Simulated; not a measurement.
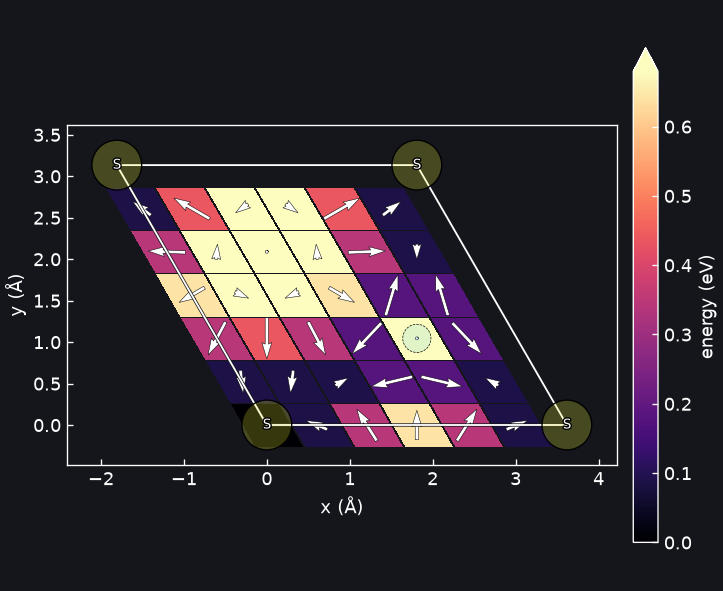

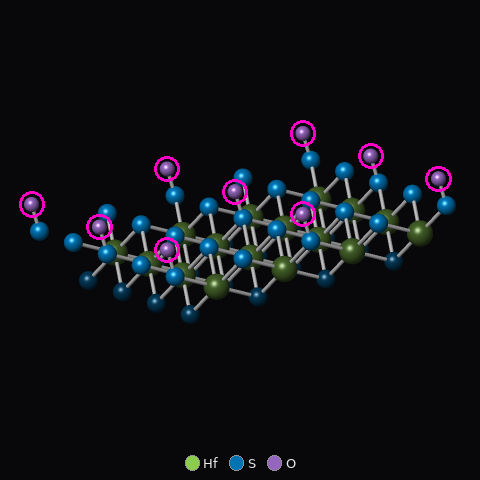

Energy landscape of O on a two-dimensional sheet of HfS₂ of the 1T type (12 atoms of substrate and one adsorbate in a 2 × 2 cell). 
- O is moved over the surface cell; relaxed at each place: the height of the adsorbate's atoms; substrate rigid; the origin of the map has the adsorbate above S5.
- Places are given modulo a cell vector. The map is drawn in real space over the plane of the surface.
- The scan uses a 6 × 6 grid; 10 points were computed and 26 follow by symmetry.
- Places are given in fractions of the 1 × 1 surface cell.
- Energies are in eV, from the lowest grid point.
- Energies and slopes of some neighbouring points disagree (a jump in structure or state, or too coarse a mesh). At some places the adsorbate sinks to or below the level of the top layer. The magnetic moment jumps between some neighbouring points.
- Theory: DFT PBE+D3(BJ), scalar-relativistic, plane waves, PAW. Settings: cutoff 420 eV, k-mesh 6×6×1, gaussian smearing 0.05 eV, spin-polarised.

The picture shows one coloured cell a grid point, arrows along the force (downhill), their lengths compressed, labelled circles for the atoms of the top layer and small ones for the second layer, the outline of one cell of the plane, one colour for all values above the top of the scale. The second picture is the structure at the lowest point; rings mark the moved atoms.

**Where are the lowest and the highest points?**

The lowest grid point is at the top site over a surface S atom, (0/6, 0/6) of the cell vectors. The highest grid point, a place at or below the level of the top layer, (2/6, 4/6) of the cell vectors, lies 2.01 eV above the lowest. At the lowest point the adsorbate has 1 S at 1.51 Å as nearest neighbours, at the highest 3 S at 2.10 Å. Its relaxed height above the top atom is 1.51 Å at the lowest and −0.20 Å at the highest point.

Time for the 10 points that were run: 56 min on 4 threads of Arm Neoverse V2, on a shared host.

PAW datasets: the set soft_1.
